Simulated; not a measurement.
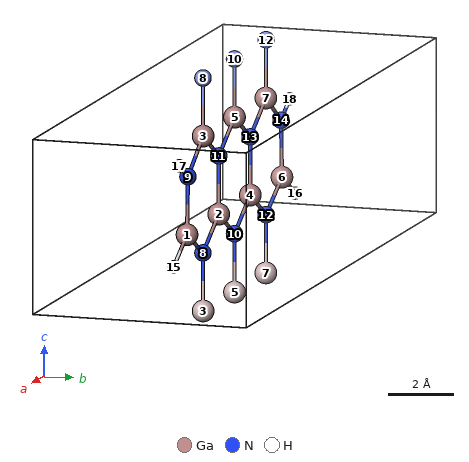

*The structure (ball-and-stick view of the cell of the calculation, with the vacuum cut short, seen slightly off an axis; neighbours outside the cell are drawn fainter; atoms are numbered from 1 in the order of the input). An atom can appear more than once, as a periodic image.*

## Single-point calculation, with input and output: Ga7H4N7

Ga7H4N7 (18 atoms in the cell), computed with DFT, PBE, plane waves, PAW, no spin polarisation.

Figures and captions count atoms from 1; the log counts them from 0 in places.

Input file:
```yaml
crystal:
  lattice:
    - [21.4, 0.0, 0.0]
    - [0.0, 9.3, 0.0]
    - [0.0, 0.0, 5.5717178945]
  atoms:
    - { symbol: Ga, position: [0.7263056553, 0.5, 0.3297216169] }
    - { symbol: Ga, position: [0.575124403, 0.5, 0.3371104471] }
    - { symbol: Ga, position: [0.6495548872, 0.5, 0.8378645393] }
    - { symbol: Ga, position: [0.424875597, 0.5, 0.3371104471] }
    - { symbol: Ga, position: [0.5, 0.5, 0.8370146889] }
    - { symbol: Ga, position: [0.2736943447, 0.5, 0.3297216169] }
    - { symbol: Ga, position: [0.3504451128, 0.5, 0.8378645393] }
    - { symbol: "N", position: [0.6503687798, 0.5, 0.170485371] }
    - { symbol: "N", position: [0.7218569992, 0.5, 0.6583926266] }
    - { symbol: "N", position: [0.5, 0.5, 0.1702693056] }
    - { symbol: "N", position: [0.5748762052, 0.5, 0.670028671] }
    - { symbol: "N", position: [0.3496312202, 0.5, 0.170485371] }
    - { symbol: "N", position: [0.4251237948, 0.5, 0.670028671] }
    - { symbol: "N", position: [0.2781430008, 0.5, 0.6583926266] }
    - { symbol: H, position: [0.7896197096, 0.5, 0.1925826602] }
    - { symbol: H, position: [0.2103802904, 0.5, 0.1925826602] }
    - { symbol: H, position: [0.7629234882, 0.5, 0.7507440912] }
    - { symbol: H, position: [0.2370765118, 0.5, 0.7507440912] }
basis:
  ecutwfc: 420
kpoints:
  mp_grid: { grid: [1, 1, 6] }
hamiltonian:
  xc: pbe
scf:
  occupations: { method: gaussian, width: 0.05 }
  convergence: { dr2_threshold: 1.0e-08 }
output:
  forces: true
  eigenvalues: true
  stress: true
```

Run on 4 threads of Intel Xeon @ 2.90GHz (Ice Lake), 32 GiB of memory available, shared host.

Run as:
```bash
dft run input.yaml --threads 4 --pin off --max-ram 11264MiB --backend cpu --events-out ev --progress --plain --runs-dir out
```

The program's output:
```
Warning: output.stress: scf.convergence.dr2_threshold = 1e-8 eV is looser than the 1.8e-9 eV advised for a printed stress (1e-10 eV for each atom of the cell: 18). What an SCF threshold leaves in a stress goes as its square root, and in the free energy as the threshold itself, and one threshold admits the most on a small cell: of the crystals measured, under no hybrid functional and no lock of the moments, on runs that ended without the residual-converged pass, on stresses that held no estimate of that error, the worst erred by over 100 MPa in a component at 1e-7 eV an atom and by under 5 at 1e-10. Set scf.convergence.dr2_threshold to 1.8e-9 eV or tighter. The threshold is an SCF's pass mark: one that does not reach it within its budget of iterations ends unconverged, or closes short of it on a stop that the run arms, and scf.convergence.dr2_threshold's page says what that costs each kind of run
Engine: dft, x86_64-unknown-linux-gnu
Pseudopotentials: kind: paw
Pseudopotential: Ga, paw, valence charge 13, recommended cutoff 420 eV (normal), Ga.paw
Pseudopotential: N, paw, valence charge 5, recommended cutoff 420 eV (normal), N.paw
Pseudopotential: H, paw, valence charge 1, recommended cutoff 420 eV (normal), H.paw
Functional definition: PBE
  parameter kappa = 0.804
  parameter beta = 0.06672455060314922
  exchange = pbe_x(kappa = kappa, mu = beta*pi^2/3)
  correlation = pbe_c(beta = beta)
Crystal: 18 atoms, lattice volume = 1108.883 Å³
Basis set: ecut = 420 eV, 21655 PW (Γ), exchange–correlation on 288×128×80 points (8 copies of the dense FFT grid, shifted against one another)
Bands: 83, of which v1, the nominal top of the filled ones, is band 65 counted from 1 (64 counted from 0)
Symmetry: 4 space group operations
Space group: Pmm2 (ITA 25), of the structure as read, at distance tolerance 1.0e-4 Å
k-points: 4 of 6 (time reversal used)
Non-local potential: Ga, projectors of the file, l = 0: 2, l = 1: 2, l = 2: 3, l = 3: 1
Non-local potential: N, projectors of the file, l = 0: 2, l = 1: 2, l = 2: 1
Non-local potential: H, projectors of the file, l = 0: 2, l = 1: 1
PAW form: soft (Blöchl's): semilocal exchange-correlation on the pseudo side does not see the compensation charge
PAW one-centre angular grid: Ga, 590 points (default); XC on 64 Gauss nodes
PAW one-centre angular grid: N, 110 points (default); XC on 64 Gauss nodes
PAW one-centre angular grid: H, 110 points (default); XC on 64 Gauss nodes
Initial density: superposition of atomic densities (neutral atoms: chi_scale 0, normalization atom), corrected by the library's trained network
Initial wavefunctions: pseudopotential atomic-orbital guess
Functional: x = pbe(κ = 0.804, μ = 0.2195149727645171), c = pbe(β = 0.06672455060314922)
SCF iter   1: F=—  HF=-29233.818648 eV  |F-HF|=—  |Δ(HF+E_count)|=         —  Δρ=2.08e-3  dr2=3.63e-2  ethr=1.77e-3  ⟨swp⟩=6.5  Hψ=1495  notcnv=0  defer=5
preconditioner: auto → Resta (q_TF=auto, 1.909 Å⁻¹)  ε∞=1.7  [insulator: Δε(μ)=2.720 eV  Ē_g=14.731 eV  σ=0.050 eV  W_gap=1.00  n_scr=134 (ndim 8)  ℏωp=12.7 eV  f_vac=0.728  D(μ)=0.00/eV (n_scr^D=0)  ε∞_Penn≈1.7  vacuum switching on, ρ_ref=1.6e-2 e/Å³]
SCF iter   2: F=—  HF=-29233.826473 eV  |F-HF|=—  |Δ(HF+E_count)|=   7.82e-3  Δρ=9.70e-4  dr2=8.44e-3  ethr=2.79e-5  ⟨swp⟩=2.0  Hψ=497  notcnv=0  defer=54
SCF iter   3: F=—  HF=-29233.827993 eV  |F-HF|=—  |Δ(HF+E_count)|=   1.52e-3  Δρ=4.81e-4  dr2=1.72e-3  ethr=6.49e-6  ⟨swp⟩=2.0  Hψ=533  notcnv=0  defer=22
automatic band count: iteration 3 solves 75 bands in place of 83: the levels show a gap, and the empty bands left out lie too high to hold charge; the band table lists the bands solved (type scf.n_extra_bands for more)
SCF iter   4: F=—  HF=-29233.829337 eV  |F-HF|=—  |Δ(HF+E_count)|=   1.34e-3  Δρ=2.45e-4  dr2=6.10e-4  ethr=1.32e-6  ⟨swp⟩=2.0  Hψ=413  notcnv=0  defer=22
SCF iter   5: F=—  HF=-29233.829545 eV  |F-HF|=—  |Δ(HF+E_count)|=   2.08e-4  Δρ=4.36e-5  dr2=2.13e-5  ethr=4.69e-7  ⟨swp⟩=2.0  Hψ=450  notcnv=0  defer=22
SCF iter   6: F=—  HF=-29233.829570 eV  |F-HF|=—  |Δ(HF+E_count)|=   2.55e-5  Δρ=1.80e-5  dr2=3.23e-6  ethr=1.64e-8  ⟨swp⟩=2.0  Hψ=538  notcnv=0  defer=22
SCF iter   7: F=—  HF=-29233.829682 eV  |F-HF|=—  |Δ(HF+E_count)|=   1.11e-4  Δρ=8.06e-6  dr2=6.82e-7  ethr=2.48e-9  ⟨swp⟩=2.0  Hψ=541  notcnv=0  defer=22
SCF iter   8: F=—  HF=-29233.829682 eV  |F-HF|=—  |Δ(HF+E_count)|=   3.74e-7  Δρ=2.59e-6  dr2=7.63e-8  ethr=5.25e-10  ⟨swp⟩=2.0  Hψ=538  notcnv=0  defer=22
SCF iter   9: F=-29233.829682 eV  HF=-29233.829682 eV  |F-HF|=3.00e-8  |Δ(HF+E_count)|=   4.72e-8  Δρ=6.95e-7  dr2=3.89e-9  ethr=7.69e-12  ⟨swp⟩=11.0  Hψ=1601  notcnv=0
SCF 1 converged in 9 iterations: F = -29233.829682 eV  dr2 = 3.89e-9
  greatest PAW one-centre occupation: 0.996 electrons in one spin orbital (limit 2), on the Ga atom at site 5 (counted from 0), in its partial waves of l = 2
SCF converged after 9 iterations
Free energy (F): -29233.829682 eV
Harris-Foulkes:  -29233.829682 eV  (|F-HF|=3.00e-8)
Internal energy: -29233.829682 eV  (E = F + TS)
E sigma→0 (E₀):  -29233.829682 eV
Fermi energy:    -1.834707 eV
--- Per-component energies (eV) ---
  E_band       = -1655.778495
  E_kinetic    = 1766.839247
  E_local      = -58492.280761  (includes V_loc(G=0)·N_el)
  E_nonlocal   = 3313.213159
  E_hartree    = 27881.927795
  E_xc         = -929.005664
  E_vxc        = -971.955047  (∫ρ·V_xc dr)
  E_paw        = -14827.931564  (= ΣΔE_a)
  E_vpaw       = -3035.443947  (= ΣTr[D̂ρ^β])
  E_aug_tail   = -0.005329  (compensation charges beyond the density's cutoff)
  E_ewald      = 12053.413435
  E_smearing   = -0.000000  (= −TS)
  E_closure    = -0.000000  (closes the sum)
  Σ components = -29233.829682   (vs F -29233.829682, Δ=0.00e0)
--- Forces (eV/Å), atoms counted from 1 ---
  atom   1  Ga     0.00114199     0.00000000     0.00213251
  atom   2  Ga    -0.00276231     0.00000000     0.00573433
  atom   3  Ga    -0.00195889    -0.00000000     0.01028388
  atom   4  Ga     0.00276231    -0.00000000     0.00573433
  atom   5  Ga     0.00000000     0.00000000    -0.00262882
  atom   6  Ga    -0.00114199    -0.00000000     0.00213251
  atom   7  Ga     0.00195889    -0.00000000     0.01028388
  atom   8  N      0.00153738     0.00000000    -0.01051252
  atom   9  N      0.00077127    -0.00000000    -0.00575114
  atom  10  N      0.00000000    -0.00000000    -0.00066674
  atom  11  N     -0.00106867    -0.00000000    -0.00367646
  atom  12  N     -0.00153738     0.00000000    -0.01051252
  atom  13  N      0.00106867     0.00000000    -0.00367646
  atom  14  N     -0.00077127    -0.00000000    -0.00575114
  atom  15  H     -0.00189951    -0.00000000     0.00099708
  atom  16  H      0.00189951    -0.00000000     0.00099708
  atom  17  H      0.00203748    -0.00000000     0.00243816
  atom  18  H     -0.00203748    -0.00000000     0.00243816
  max |Σ_I F_I| component: 3.88e-6 eV/Å
--- Stress (GPa, compression-positive) ---
        0.001083      -0.000000       0.000000
       -0.000000       0.009314       0.000000
        0.000000       0.000000      -0.001582
  P = ⅓ Tr σ = 0.0029 GPa (0.029 kbar)
--- Band table (eV) ---
  k-point 0: bands = ["-18.4087", "-18.3095", "-18.1173", "-17.9466", "-17.8343", "-17.7633", "-17.7611", "-16.6293", "-16.6257", "-16.5640", "-16.5586", "-16.5557", "-16.5475", "-16.5160", "-16.5058", "-16.4905", "-16.4894", "-16.4852", "-16.4848", "-16.4732", "-16.4573", "-16.4292", "-16.4115", "-16.3971", "-16.3918", "-16.3782", "-16.3636", "-16.3570", "-16.3470", "-16.3362", "-16.3279", "-16.3277", "-16.3201", "-16.2760", "-16.2642", "-15.7445", "-15.7199", "-15.4092", "-14.9728", "-14.5399", "-14.3016", "-14.2524", "-9.1612", "-8.9869", "-8.8418", "-8.8251", "-8.7097", "-8.0855", "-7.2289", "-6.8289", "-6.7524", "-6.2186", "-5.6265", "-5.6202", "-5.5547", "-5.0707", "-4.9465", "-4.4951", "-4.3513", "-3.8715", "-3.7284", "-3.6148", "-3.4233", "-3.2532", "-3.2173", "-0.4521", "0.6294", "1.1847", "1.2034", "1.5414", "1.7133", "1.7785", "1.9101", "1.9106", "2.1437"]
  k-point 1: bands = ["-18.3654", "-18.2810", "-18.1046", "-17.9483", "-17.8499", "-17.7824", "-17.7792", "-16.6211", "-16.6192", "-16.5692", "-16.5575", "-16.5523", "-16.5425", "-16.5183", "-16.5130", "-16.4912", "-16.4899", "-16.4842", "-16.4840", "-16.4665", "-16.4345", "-16.4261", "-16.4156", "-16.3998", "-16.3838", "-16.3749", "-16.3626", "-16.3561", "-16.3449", "-16.3389", "-16.3300", "-16.3257", "-16.3247", "-16.2781", "-16.2746", "-15.7275", "-15.7070", "-15.3864", "-14.9762", "-14.6203", "-14.4095", "-14.3518", "-9.1409", "-9.1074", "-8.7988", "-8.7673", "-8.5950", "-8.0511", "-7.1477", "-6.6836", "-6.6047", "-6.0826", "-5.5657", "-5.5423", "-5.4487", "-5.0269", "-4.9754", "-4.5498", "-4.2805", "-4.0333", "-3.9606", "-3.6299", "-3.6010", "-3.4113", "-3.2943", "-0.1744", "0.6896", "1.1774", "1.1875", "1.5411", "1.8083", "1.8541", "1.9189", "1.9821", "2.1237"]
  k-point 2: bands = ["-18.2601", "-18.2155", "-18.0710", "-17.9501", "-17.9022", "-17.8254", "-17.8247", "-16.6151", "-16.6095", "-16.5831", "-16.5634", "-16.5522", "-16.5346", "-16.5097", "-16.4922", "-16.4904", "-16.4888", "-16.4832", "-16.4832", "-16.4469", "-16.4206", "-16.4181", "-16.4044", "-16.4032", "-16.3750", "-16.3705", "-16.3617", "-16.3513", "-16.3462", "-16.3411", "-16.3405", "-16.3305", "-16.3249", "-16.2929", "-16.2817", "-15.6875", "-15.6754", "-15.3074", "-14.9756", "-14.8573", "-14.5719", "-14.5580", "-9.3137", "-9.2636", "-8.7705", "-8.7446", "-8.0253", "-7.8700", "-7.0799", "-6.5124", "-5.9628", "-5.8350", "-5.6795", "-5.2797", "-5.1421", "-5.0761", "-4.7966", "-4.7019", "-4.6319", "-4.2625", "-4.1278", "-4.0746", "-3.8201", "-3.5554", "-3.5055", "0.4509", "0.9754", "1.1260", "1.1682", "1.4355", "1.8216", "1.8878", "1.9725", "1.9843", "2.1649"]
  k-point 3: bands = ["-18.1897", "-18.1760", "-18.0287", "-17.9708", "-17.9488", "-17.8562", "-17.8472", "-16.6159", "-16.6093", "-16.5799", "-16.5710", "-16.5668", "-16.5225", "-16.5047", "-16.4926", "-16.4906", "-16.4831", "-16.4830", "-16.4557", "-16.4268", "-16.4220", "-16.4153", "-16.4086", "-16.4003", "-16.3772", "-16.3717", "-16.3655", "-16.3484", "-16.3478", "-16.3459", "-16.3403", "-16.3308", "-16.3255", "-16.2999", "-16.2814", "-15.6632", "-15.6556", "-15.1905", "-15.0646", "-14.9657", "-14.6725", "-14.6392", "-9.3563", "-9.3499", "-8.8461", "-8.7347", "-7.8531", "-7.4571", "-6.9751", "-6.3027", "-6.3006", "-5.3383", "-5.3316", "-5.2790", "-5.2177", "-5.0622", "-4.7587", "-4.6798", "-4.6668", "-4.6644", "-4.3164", "-4.2622", "-3.8417", "-3.7535", "-3.5401", "1.0827", "1.1096", "1.1738", "1.1753", "1.3324", "1.6542", "1.7261", "1.9170", "2.0063", "2.0272"]
```

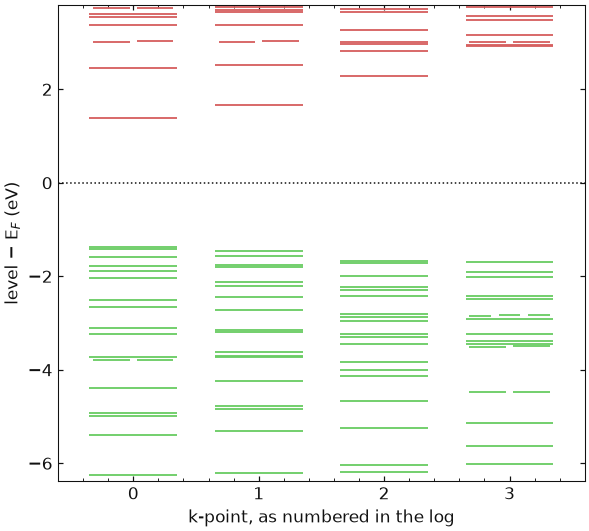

*Kohn–Sham levels near the Fermi level (dotted) at the few k-points that the log prints; levels within 0.02 eV of each other stand side by side.*

Among these points the highest filled and lowest empty levels are 2.77 eV apart, which is the gap on the mesh.

Results in brief:

```json
{"quantity": "outcome", "value": "converged"}
{"quantity": "electrons treated", "value": "130"}
{"quantity": "free energy", "value": "−29233.8297 eV"}
{"quantity": "Fermi energy", "value": "−1.835 eV"}
{"quantity": "gap on the k-point mesh", "value": "2.77 eV"}
{"quantity": "largest force (length of the vector)", "value": "0.011 eV/Å"}
{"quantity": "wall time", "value": "9.4 s (CPU time 29 s)"}
{"quantity": "peak memory", "value": "1.8 GiB"}
```

Notes:

Settings chosen away from the usual ones: scf.convergence.dr2_threshold set to 1e-08. The program warns: the SCF threshold is looser than advised for the printed stress.
